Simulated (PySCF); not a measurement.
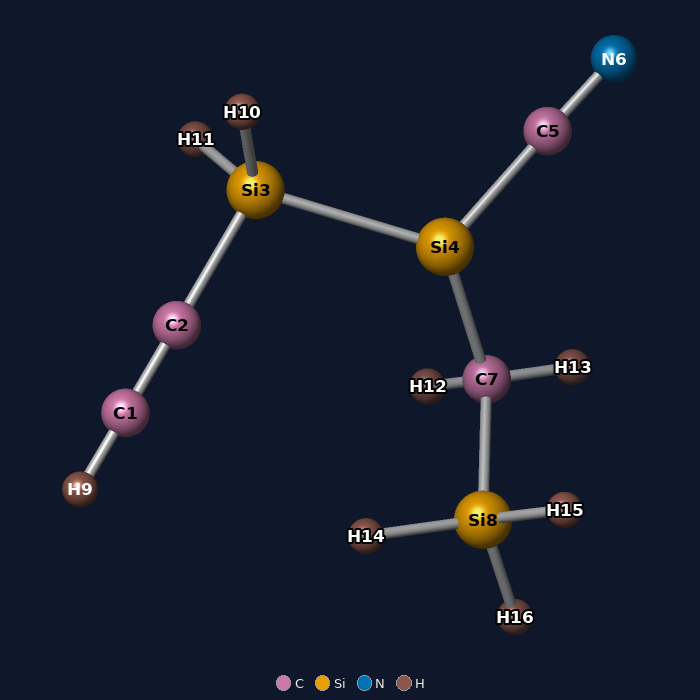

Charge 0, doublet. Computed geometry: GFN2-xTB optimisation. No frequency run is at hand to confirm it as a minimum. Method: UKS B3LYP, pcH-1 on C H N Si, non-relativistic (PySCF 2.14.0). Fermi-contact and spin-dipolar terms alone, no spin-orbit part.

> Which nucleus has the largest dipolar (anisotropic) hyperfine coupling?

29Si at Si4: principal values −165.2, 82.0, 83.2 MHz.

List the isotropic and dipolar parts for the nuclei with the largest dipolar parts, one of each equivalent set.

| atom | isotope | a_iso (MHz) | dipolar part (MHz) |
| --- | --- | --- | --- |
| Si4 | 29Si | −406.7 | −165.2, 82.0, 83.2 |
| N6 | 14N | 3.2 | −6.3, −5.1, 11.4 |
| Si3 | 29Si | −34.4 | −9.1, 2.7, 6.4 |
| C5 | 13C | −0.1 | −8.0, −0.7, 8.7 |
| C7 | 13C | 17.2 | −3.9, −3.7, 7.5 |
| H13 | 1H | 0.1 | −3.1, −1.1, 4.3 |
| H12 | 1H | 49.1 | −3.8, 0.3, 3.5 |
| H10 | 1H | 0.6 | −2.5, −1.2, 3.7 |

The geometry is semi-empirical. Around Si such bond lengths and angles can be off by a tenth of an ångström or more and by several degrees, and values that hang on the shape move with them.

The PySCF run behind this (16 atoms in its input) took 2.9 min (wall time) on one thread of Arm Neoverse V1, with a peak memory of 1.1 GiB. The host was shared, so the time is rough.
